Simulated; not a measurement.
# 1T-MgF₂ 5 layers: electron bands

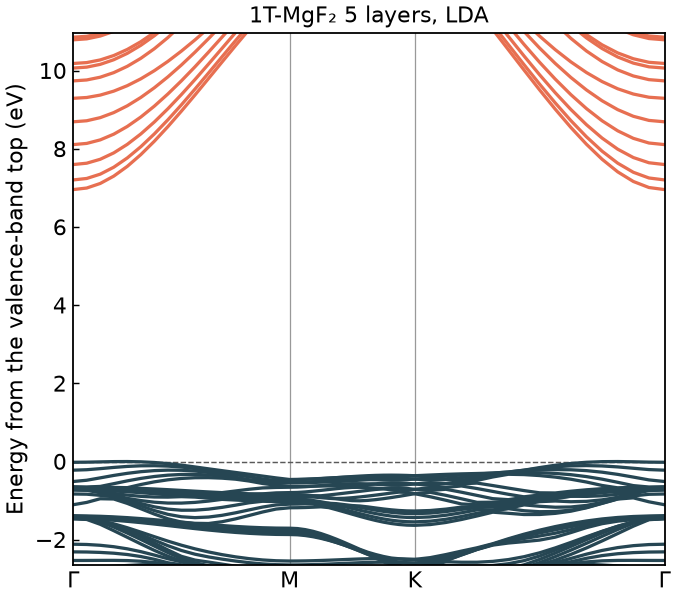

1T-MgF₂ 5 layers; a = 3.029 Å in the plane. The bands below were computed with LDA (a plane-wave cutoff of 420 eV and 18 × 18 × 1 k-points). Zero is the top of the valence band.

On the lines shown, the highest filled state is between Γ and M (about 25 % of the way from Γ), the lowest empty one at Γ. That makes an indirect gap of 6.96 eV. Vertical transitions start at 6.98 eV, at Γ. Gaps from LDA tend to fall short of measured ones, often by a third or more.

Measured cost: 67 s on 4 threads of Arm Neoverse V1, shared host (SCF, bands and DOS, LDA, MgF2, 15 atoms, k-mesh 18×18×1, cutoff 420 eV).
